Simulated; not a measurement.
# Al(111) with 4 layers of random Al-Ru, 2x2: scattering by chemical disorder, part 2 of 2

How strongly does chemical disorder scatter in Al(111) with 4 layers of random Al-Ru, 2x2?

unnamed code; plane-wave DFT, PBE, PAW files; ballistic transport by layer matching (Landauer), zero bias; PAW set soft_1.

So far. Step 2 (With 4 alloy layers): Over the solved energies the transmission per spin lies between 1.83 and 1.85, out of 5.46 channels of the lead on average (up to 5.59). The log calls the step of a lead's potential too much.

**3. With 8 alloy layers**

System of this step: Al(111) with 8 layers of random Al-Ru, 2x2. The cell holds 56 atoms: 40 Al and 16 Ru. Cell: a = 5.725 Å, b = 5.725 Å, c = 32.761 Å, α = 87.5°, β = 92.5°, γ = 120.0°. It derives from Al. Regions: lead, 24 atoms (24 Al); scattering region, 32 atoms (16 Al and 16 Ru). The structure is stacked along c, and the current runs across the ab planes.

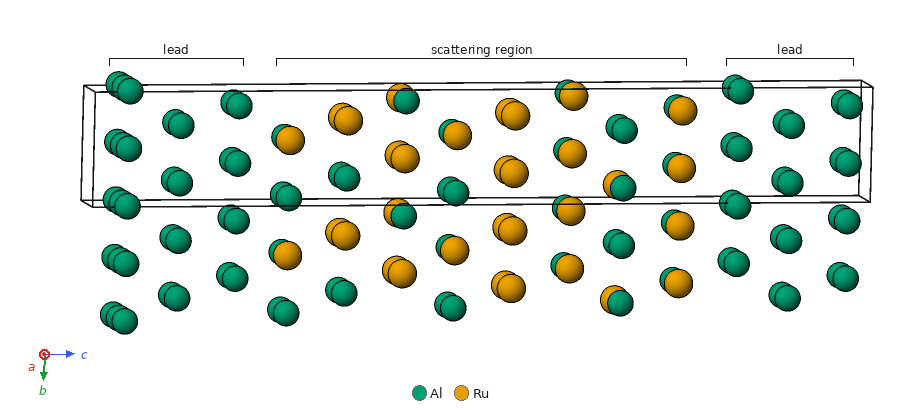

The cell of this step (aluminium teal, ruthenium orange). 1×2×1 cells are drawn. Some periodic images of atoms are drawn too.

input.yaml

```yaml
crystal:
  lattice:
    - [5.7246940741, 0.0, 0.0]
    - [-2.862347037, 4.957730497, 0.0]
    - [-1.4311735185, 0.8262884162, 32.7193519684]
  atoms:
    - { symbol: Al, position: [0.005952381, 0.994047619, 0.0357142857] }
    - { symbol: Al, position: [0.005952381, 0.494047619, 0.0357142857] }
    - { symbol: Al, position: [0.505952381, 0.994047619, 0.0357142857] }
    - { symbol: Al, position: [0.505952381, 0.494047619, 0.0357142857] }
    - { symbol: Al, position: [0.1845238095, 0.3154761905, 0.1071428571] }
    - { symbol: Al, position: [0.1845238095, 0.8154761905, 0.1071428571] }
    - { symbol: Al, position: [0.6845238095, 0.3154761905, 0.1071428571] }
    - { symbol: Al, position: [0.6845238095, 0.8154761905, 0.1071428571] }
    - { symbol: Al, position: [0.3630952381, 0.1369047619, 0.1785714286] }
    - { symbol: Al, position: [0.3630952381, 0.6369047619, 0.1785714286] }
    - { symbol: Al, position: [0.8630952381, 0.1369047619, 0.1785714286] }
    - { symbol: Al, position: [0.8630952381, 0.6369047619, 0.1785714286] }
    - { symbol: Al, position: [0.0416666667, 0.9583333333, 0.25] }
    - { symbol: Al, position: [0.0416666667, 0.4583333333, 0.25] }
    - { symbol: Al, position: [0.5416666667, 0.9583333333, 0.25] }
    - { symbol: Ru, position: [0.5416666667, 0.4583333333, 0.25] }
    - { symbol: Ru, position: [0.2202380952, 0.2797619048, 0.3214285714] }
    - { symbol: Al, position: [0.2202380952, 0.7797619048, 0.3214285714] }
    - { symbol: Ru, position: [0.7202380952, 0.2797619048, 0.3214285714] }
    - { symbol: Al, position: [0.7202380952, 0.7797619048, 0.3214285714] }
    - { symbol: Ru, position: [0.3988095238, 0.1011904762, 0.3928571429] }
    - { symbol: Ru, position: [0.3988095238, 0.6011904762, 0.3928571429] }
    - { symbol: Al, position: [0.8988095238, 0.1011904762, 0.3928571429] }
    - { symbol: Ru, position: [0.8988095238, 0.6011904762, 0.3928571429] }
    - { symbol: Al, position: [0.0773809524, 0.9226190476, 0.4642857143] }
    - { symbol: Al, position: [0.0773809524, 0.4226190476, 0.4642857143] }
    - { symbol: Al, position: [0.5773809524, 0.9226190476, 0.4642857143] }
    - { symbol: Ru, position: [0.5773809524, 0.4226190476, 0.4642857143] }
    - { symbol: Ru, position: [0.255952381, 0.244047619, 0.5357142857] }
    - { symbol: Ru, position: [0.255952381, 0.744047619, 0.5357142857] }
    - { symbol: Ru, position: [0.755952381, 0.244047619, 0.5357142857] }
    - { symbol: Ru, position: [0.755952381, 0.744047619, 0.5357142857] }
    - { symbol: Al, position: [0.4345238095, 0.0654761905, 0.6071428571] }
    - { symbol: Al, position: [0.4345238095, 0.5654761905, 0.6071428571] }
    - { symbol: Ru, position: [0.9345238095, 0.0654761905, 0.6071428571] }
    - { symbol: Ru, position: [0.9345238095, 0.5654761905, 0.6071428571] }
    - { symbol: Ru, position: [0.1130952381, 0.8869047619, 0.6785714286] }
    - { symbol: Al, position: [0.1130952381, 0.3869047619, 0.6785714286] }
    - { symbol: Al, position: [0.6130952381, 0.8869047619, 0.6785714286] }
    - { symbol: Al, position: [0.6130952381, 0.3869047619, 0.6785714286] }
    - { symbol: Al, position: [0.2916666667, 0.2083333333, 0.75] }
    - { symbol: Al, position: [0.2916666667, 0.7083333333, 0.75] }
    - { symbol: Ru, position: [0.7916666667, 0.2083333333, 0.75] }
    - { symbol: Ru, position: [0.7916666667, 0.7083333333, 0.75] }
    - { symbol: Al, position: [0.4702380952, 0.0297619048, 0.8214285714] }
    - { symbol: Al, position: [0.4702380952, 0.5297619048, 0.8214285714] }
    - { symbol: Al, position: [0.9702380952, 0.0297619048, 0.8214285714] }
    - { symbol: Al, position: [0.9702380952, 0.5297619048, 0.8214285714] }
    - { symbol: Al, position: [0.1488095238, 0.8511904762, 0.8928571429] }
    - { symbol: Al, position: [0.1488095238, 0.3511904762, 0.8928571429] }
    - { symbol: Al, position: [0.6488095238, 0.8511904762, 0.8928571429] }
    - { symbol: Al, position: [0.6488095238, 0.3511904762, 0.8928571429] }
    - { symbol: Al, position: [0.3273809524, 0.1726190476, 0.9642857143] }
    - { symbol: Al, position: [0.3273809524, 0.6726190476, 0.9642857143] }
    - { symbol: Al, position: [0.8273809524, 0.1726190476, 0.9642857143] }
    - { symbol: Al, position: [0.8273809524, 0.6726190476, 0.9642857143] }
kpoints:
  mp_grid: { grid: [5, 5, 1] }
hamiltonian:
  xc: pbe
  pseudopotentials: { kind: paw, paw: { folder: soft_1 } }
scf:
  occupations: { method: fermi_dirac, width: 0.1 }
output:
  transmission:
    leads: [[0, 4]]
    kmesh: [10, 10]
    e_range: [-0.05, 0.05]
    de: 0.05
  write_potential: true
  write_density: true
  volumetric_format: npy
```

Run with:

```sh
> dft run input.yaml --threads 4 --pin off --max-ram 15360MiB --backend cpu --events-out ev --progress --plain --runs-dir out
```

Numbers of over 12 decimals in the logs are rounded to 6 here.

Output:

```text
[...]
Crystal: 56 atoms, lattice volume = 928.624 Å³
Basis set: ecut = 420 eV, 18271 PW (Γ)
Bands: 244, of which v1, the nominal top of the filled ones, is band 188 counted from 1 (187 counted from 0)
Symmetry: 1 space group operations
[...]
k-points: 13 of 25 (time reversal used)
[...]
SCF iter   1: F=—  HF=-115598.734937 eV  |F-HF|=—  |Δ(HF+E_count)|=         —  Δρ=1.31e-1  dr2=1.89e3  ethr=3.10e-3  ⟨swp⟩=6.4  Hψ=12636  notcnv=0
[...]
SCF iter  10: F=-115562.637063 eV  HF=-115562.637063 eV  |F-HF|=4.09e-8  |Δ(HF+E_count)|=   4.06e-8  Δρ=1.12e-6  dr2=4.40e-8  ethr=2.66e-11  ⟨swp⟩=9.8  Hψ=9479  notcnv=0
SCF 1 converged in 10 iterations: F = -115562.637063 eV  dr2 = 4.40e-8
[...]
transmission: 276 of 2756 steps passed
transmission: 558 of 2756 steps passed
[...]
transmission: 2756 of 2756 steps passed
SCF converged after 10 iterations
Free energy (F): -115562.637063 eV
[...]
Internal energy: -115561.071890 eV  (E = F + TS)
E sigma→0 (E₀):  -115561.854476 eV
Entropy (-TS):   -1.565173 eV (-27.950 meV/atom)
Fermi energy:    10.692857 eV
[...]
--- Band table (eV; the first three rows and the last of 13) ---
  k-point 0: bands = [... 184 lower, 10.4519, 10.5102, 10.5384, 10.5756, 10.5999, 10.6106, 10.6765, 10.7104, ... 52 higher]
  k-point 1: bands = [... 184 lower, 10.4892, 10.5206, 10.5749, 10.6164, 10.6492, 10.6994, 10.7279, 10.7805, ... 52 higher]
  k-point 2: bands = [... 184 lower, 10.5619, 10.5884, 10.6457, 10.7014, 10.7619, 10.8272, 10.8409, 10.8863, ... 52 higher]
  k-point 12: bands = [... 184 lower, 10.5534, 10.6156, 10.6339, 10.6568, 10.7266, 10.7761, 10.7974, 10.8343, ... 52 higher]
--- Transmission ---
  basis      : 253 plane waves across, 53 finite elements along
  points     : 52, standing for a mesh of 10 x 10
[...]
channels       : 5.590000e0 a spin
[...]
junction   : crystal 0 to crystal 0, 0.70 to 31.08 Å
    transmission   : 9.206314e-1 a spin
[...]
```

It took 8.2 min on 4 threads of Arm Neoverse V2, shared host; peak memory 5.1 GiB.

Numbers from this step:

```yaml
free_energy: -115562.6371 eV
energy_at_zero_smearing: -115561.8545 eV
fermi_energy: 10.69 eV
transmission_per_spin_nearest_the_fermi_level: 0.9206
step_of_the_lead_s_potential: 24 meV
```

Per spin. Transmission, zone mean against energy, zero at the Fermi level:

```csv
energy (eV),"transmission, zone mean"
-0.0500,1.01
0.0000,0.921
0.0500,0.997
```

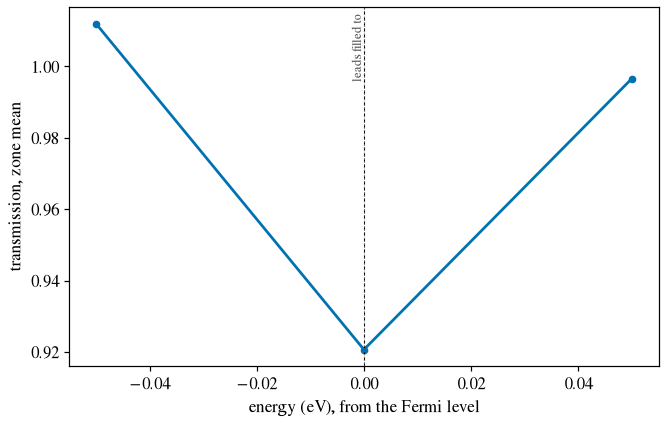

Transmission, zone mean against energy.

Over the solved energies the transmission per spin lies between 0.921 and 1.01, out of 5.49 channels of the lead on average (up to 5.59).

**4. With 12 alloy layers**

System of this step: Al(111) with 12 layers of random Al-Ru, 2x2. The cell holds 72 atoms: 48 Al and 24 Ru. Cell: a = 5.725 Å, b = 5.725 Å, c = 42.068 Å, α = 90.0°, β = 90.0°, γ = 120.0°. It derives from Al. Regions: lead, 24 atoms (24 Al); scattering region, 48 atoms (24 Ru and 24 Al). The structure is stacked along c, and the current runs across the ab planes.

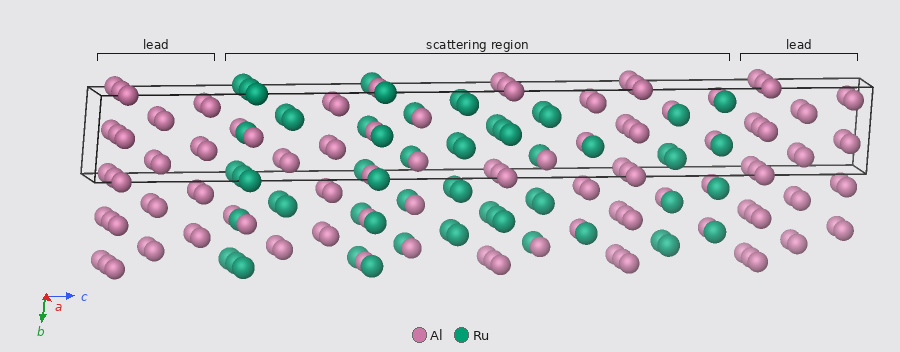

The cell of this step (aluminium pink, ruthenium teal). 1×2×1 cells are drawn. Some periodic images of atoms are drawn too.

input.yaml

```yaml
crystal:
  lattice:
    - [5.7246940741, 0.0, 0.0]
    - [-2.862347037, 4.957730497, 0.0]
    - [0.0, 0.0, 42.0677382451]
  atoms:
    - { symbol: Al, position: [0.0, 0.0, 0.0277777778] }
    - { symbol: Al, position: [0.0, 0.5, 0.0277777778] }
    - { symbol: Al, position: [0.5, 0.0, 0.0277777778] }
    - { symbol: Al, position: [0.5, 0.5, 0.0277777778] }
    - { symbol: Al, position: [0.1666666667, 0.3333333333, 0.0833333333] }
    - { symbol: Al, position: [0.1666666667, 0.8333333333, 0.0833333333] }
    - { symbol: Al, position: [0.6666666667, 0.3333333333, 0.0833333333] }
    - { symbol: Al, position: [0.6666666667, 0.8333333333, 0.0833333333] }
    - { symbol: Al, position: [0.3333333333, 0.1666666667, 0.1388888889] }
    - { symbol: Al, position: [0.3333333333, 0.6666666667, 0.1388888889] }
    - { symbol: Al, position: [0.8333333333, 0.1666666667, 0.1388888889] }
    - { symbol: Al, position: [0.8333333333, 0.6666666667, 0.1388888889] }
    - { symbol: Ru, position: [0.0, 0.0, 0.1944444444] }
    - { symbol: Al, position: [0.0, 0.5, 0.1944444444] }
    - { symbol: Ru, position: [0.5, 0.0, 0.1944444444] }
    - { symbol: Ru, position: [0.5, 0.5, 0.1944444444] }
    - { symbol: Ru, position: [0.1666666667, 0.3333333333, 0.25] }
    - { symbol: Al, position: [0.1666666667, 0.8333333333, 0.25] }
    - { symbol: Ru, position: [0.6666666667, 0.3333333333, 0.25] }
    - { symbol: Al, position: [0.6666666667, 0.8333333333, 0.25] }
    - { symbol: Al, position: [0.3333333333, 0.1666666667, 0.3055555556] }
    - { symbol: Al, position: [0.3333333333, 0.6666666667, 0.3055555556] }
    - { symbol: Al, position: [0.8333333333, 0.1666666667, 0.3055555556] }
    - { symbol: Al, position: [0.8333333333, 0.6666666667, 0.3055555556] }
    - { symbol: Ru, position: [0.0, 0.0, 0.3611111111] }
    - { symbol: Ru, position: [0.0, 0.5, 0.3611111111] }
    - { symbol: Al, position: [0.5, 0.0, 0.3611111111] }
    - { symbol: Al, position: [0.5, 0.5, 0.3611111111] }
    - { symbol: Ru, position: [0.1666666667, 0.3333333333, 0.4166666667] }
    - { symbol: Ru, position: [0.1666666667, 0.8333333333, 0.4166666667] }
    - { symbol: Al, position: [0.6666666667, 0.3333333333, 0.4166666667] }
    - { symbol: Al, position: [0.6666666667, 0.8333333333, 0.4166666667] }
    - { symbol: Ru, position: [0.3333333333, 0.1666666667, 0.4722222222] }
    - { symbol: Ru, position: [0.3333333333, 0.6666666667, 0.4722222222] }
    - { symbol: Ru, position: [0.8333333333, 0.1666666667, 0.4722222222] }
    - { symbol: Ru, position: [0.8333333333, 0.6666666667, 0.4722222222] }
    - { symbol: Al, position: [0.0, 0.0, 0.5277777778] }
    - { symbol: Ru, position: [0.0, 0.5, 0.5277777778] }
    - { symbol: Al, position: [0.5, 0.0, 0.5277777778] }
    - { symbol: Ru, position: [0.5, 0.5, 0.5277777778] }
    - { symbol: Ru, position: [0.1666666667, 0.3333333333, 0.5833333333] }
    - { symbol: Ru, position: [0.1666666667, 0.8333333333, 0.5833333333] }
    - { symbol: Ru, position: [0.6666666667, 0.3333333333, 0.5833333333] }
    - { symbol: Al, position: [0.6666666667, 0.8333333333, 0.5833333333] }
    - { symbol: Al, position: [0.3333333333, 0.1666666667, 0.6388888889] }
    - { symbol: Al, position: [0.3333333333, 0.6666666667, 0.6388888889] }
    - { symbol: Al, position: [0.8333333333, 0.1666666667, 0.6388888889] }
    - { symbol: Ru, position: [0.8333333333, 0.6666666667, 0.6388888889] }
    - { symbol: Al, position: [0.0, 0.0, 0.6944444444] }
    - { symbol: Al, position: [0.0, 0.5, 0.6944444444] }
    - { symbol: Al, position: [0.5, 0.0, 0.6944444444] }
    - { symbol: Al, position: [0.5, 0.5, 0.6944444444] }
    - { symbol: Al, position: [0.1666666667, 0.3333333333, 0.75] }
    - { symbol: Ru, position: [0.1666666667, 0.8333333333, 0.75] }
    - { symbol: Ru, position: [0.6666666667, 0.3333333333, 0.75] }
    - { symbol: Ru, position: [0.6666666667, 0.8333333333, 0.75] }
    - { symbol: Al, position: [0.3333333333, 0.1666666667, 0.8055555556] }
    - { symbol: Al, position: [0.3333333333, 0.6666666667, 0.8055555556] }
    - { symbol: Ru, position: [0.8333333333, 0.1666666667, 0.8055555556] }
    - { symbol: Ru, position: [0.8333333333, 0.6666666667, 0.8055555556] }
    - { symbol: Al, position: [0.0, 0.0, 0.8611111111] }
    - { symbol: Al, position: [0.0, 0.5, 0.8611111111] }
    - { symbol: Al, position: [0.5, 0.0, 0.8611111111] }
    - { symbol: Al, position: [0.5, 0.5, 0.8611111111] }
    - { symbol: Al, position: [0.1666666667, 0.3333333333, 0.9166666667] }
    - { symbol: Al, position: [0.1666666667, 0.8333333333, 0.9166666667] }
    - { symbol: Al, position: [0.6666666667, 0.3333333333, 0.9166666667] }
    - { symbol: Al, position: [0.6666666667, 0.8333333333, 0.9166666667] }
    - { symbol: Al, position: [0.3333333333, 0.1666666667, 0.9722222222] }
    - { symbol: Al, position: [0.3333333333, 0.6666666667, 0.9722222222] }
    - { symbol: Al, position: [0.8333333333, 0.1666666667, 0.9722222222] }
    - { symbol: Al, position: [0.8333333333, 0.6666666667, 0.9722222222] }
kpoints:
  mp_grid: { grid: [5, 5, 1] }
hamiltonian:
  xc: pbe
  pseudopotentials: { kind: paw, paw: { folder: soft_1 } }
scf:
  occupations: { method: fermi_dirac, width: 0.1 }
output:
  transmission:
    leads: [[0, 4]]
    kmesh: [10, 10]
    e_range: [-0.05, 0.05]
    de: 0.05
  write_potential: true
  write_density: true
  volumetric_format: npy
```

Output:

```text
[...]
Crystal: 72 atoms, lattice volume = 1193.945 Å³
Basis set: ecut = 420 eV, 23469 PW (Γ)
Bands: 336, of which v1, the nominal top of the filled ones, is band 264 counted from 1 (263 counted from 0)
Symmetry: 1 space group operations
[...]
k-points: 13 of 25 (time reversal used)
[...]
SCF iter   1: F=—  HF=-166945.201001 eV  |F-HF|=—  |Δ(HF+E_count)|=         —  Δρ=1.35e-1  dr2=1.87e3  ethr=3.10e-3  ⟨swp⟩=6.2  Hψ=16969  notcnv=0
[...]
SCF iter  11: F=-166892.799468 eV  HF=-166892.799468 eV  |F-HF|=1.18e-8  |Δ(HF+E_count)|=   3.29e-9  Δρ=5.86e-7  dr2=1.32e-8  ethr=1.89e-11  ⟨swp⟩=10.4  Hψ=12213  notcnv=0
SCF 1 converged in 11 iterations: F = -166892.799468 eV  dr2 = 1.32e-8
[...]
transmission: 351 of 3432 steps passed
transmission: 693 of 3432 steps passed
[...]
transmission: 3432 of 3432 steps passed
SCF converged after 11 iterations
Free energy (F): -166892.799468 eV
[...]
Internal energy: -166890.597338 eV  (E = F + TS)
E sigma→0 (E₀):  -166891.698403 eV
Entropy (-TS):   -2.202129 eV (-30.585 meV/atom)
Fermi energy:    11.145404 eV
[...]
--- Band table (eV; the first three rows and the last of 13) ---
  k-point 0: bands = [... 260 lower, 10.9342, 10.9836, 11.0182, 11.0389, 11.0644, 11.1005, 11.1526, 11.1545, ... 68 higher]
  k-point 1: bands = [... 260 lower, 11.0080, 11.0302, 11.0464, 11.0852, 11.1309, 11.1493, 11.1839, 11.2113, ... 68 higher]
  k-point 2: bands = [... 260 lower, 11.0803, 11.1074, 11.1436, 11.1612, 11.1814, 11.2059, 11.2195, 11.2763, ... 68 higher]
  k-point 12: bands = [... 260 lower, 11.0355, 11.0723, 11.1220, 11.1630, 11.1680, 11.2085, 11.2361, 11.2614, ... 68 higher]
--- Transmission ---
  basis      : 253 plane waves across, 66 finite elements along
  points     : 52, standing for a mesh of 10 x 10
[...]
channels       : 5.590000e0 a spin
[...]
junction   : crystal 0 to crystal 0, 0.70 to 40.43 Å
    transmission   : 7.837739e-1 a spin
[...]
```

It took 12 min on 4 threads; peak memory 8.4 GiB; 40 min of CPU time.

This step gave:

```yaml
free_energy: -166892.7995 eV
energy_at_zero_smearing: -166891.6984 eV
fermi_energy: 11.15 eV
transmission_per_spin_nearest_the_fermi_level: 0.7838
step_of_the_lead_s_potential: 30 meV
```

Per spin. Table of transmission, zone mean by energy, zero at the Fermi level:

```csv
energy (eV),"transmission, zone mean"
-0.0500,0.768
0.0000,0.784
0.0500,0.795
```

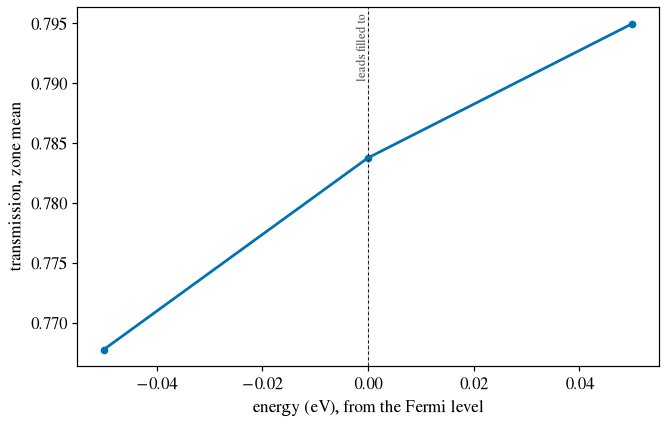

Transmission, zone mean, plotted against energy.

Over the solved energies the transmission per spin lies between 0.768 and 0.795, out of 5.48 channels of the lead on average (up to 5.59). The log calls the step of a lead's potential too much.

**5. Resistance against length**

This step: plane-wave DFT, PBE, PAW files; ballistic transport by layer matching (Landauer), zero bias; residual resistivity from the slope of the area resistance, atoms on the host's lattice; PAW set soft_1.

This step gave:

```yaml
resistivity: 143.8 µΩ cm
intercept: 0.1201 fΩ m²
scatter_about_the_fit: 0.1952 fΩ m²
```

Resistance, by row:

```csv
run,length (Å),T,channels N,RA (fΩ m²)
n4,9.348,1.835,5.463,1.326
n8,18.7,0.9764,5.49,3.084
n12,28.05,0.7822,5.477,4.014
```

Table of area resistance by length of the alloy:

```csv
length of the alloy (Å),area resistance (fΩ m²)
9.35,1.33
18.70,3.08
28.05,4.01
```

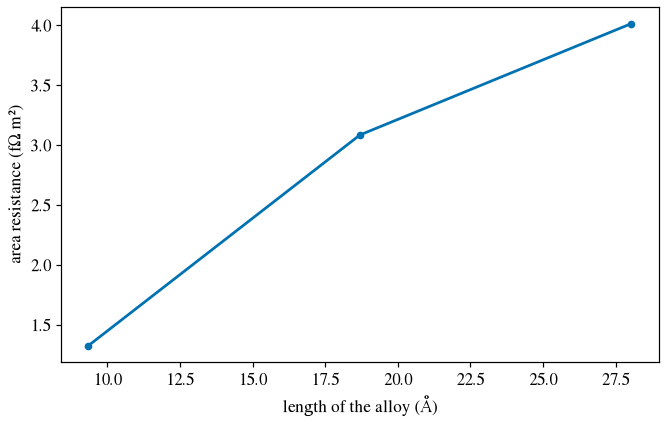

Area resistance against length of the alloy.

The area resistance goes from 1.3 to 4.0 fΩ m² between 9.3 and 28.0 Å, a slope of 144 µΩ cm.

By hand from the end points: (4.014 − 1.326) fΩ m² / (28.05 − 9.35) Å = 144 µΩ cm, since 1 fΩ m² per Å is 1000 µΩ cm.

**6. Outcome**

| Quantity | Value |
| --- | --- |
| resistivity from the slope | 144 µΩ cm |
| area resistance over 9.35 Å | 1.33 fΩ m² |
| area resistance over 18.7 Å | 3.08 fΩ m² |
| area resistance over 28.0 Å | 4.01 fΩ m² |

In words: The slope gives 144 µΩ cm. The points scatter by 0.20 fΩ m² about the line, with one random draw a length in a 2x2 cell, so the slope is a rough value. Read with a model of isotropic scattering on a spherical Fermi surface and the lead's 1.5×10¹⁵ S/m², this slope means a mean free path near 3.5 Å (a rough figure, since the alloy's own channel count differs); over these lengths the model's slope is within 3 % of its bulk resistivity, though a free path of a few ångströms strains the picture. The atoms sit on the host's lattice, so scattering by size misfit is left out. With 50 % of Ru, whose own structure is another, this is a hypothetical phase. A lead's potential steps by up to 37 meV from period to period, which the log calls too much, so longer leads could move the result.

[Logs are printed without paths, hosts, clocks, repeated set-up lines and the standing remarks that a program may print on its own settings, such as how far it seeks lower states.]

[Hosts, paths, dates, database ids (printed as entryN), source tags and the programs' standing remarks are cut or masked in the printed files.]
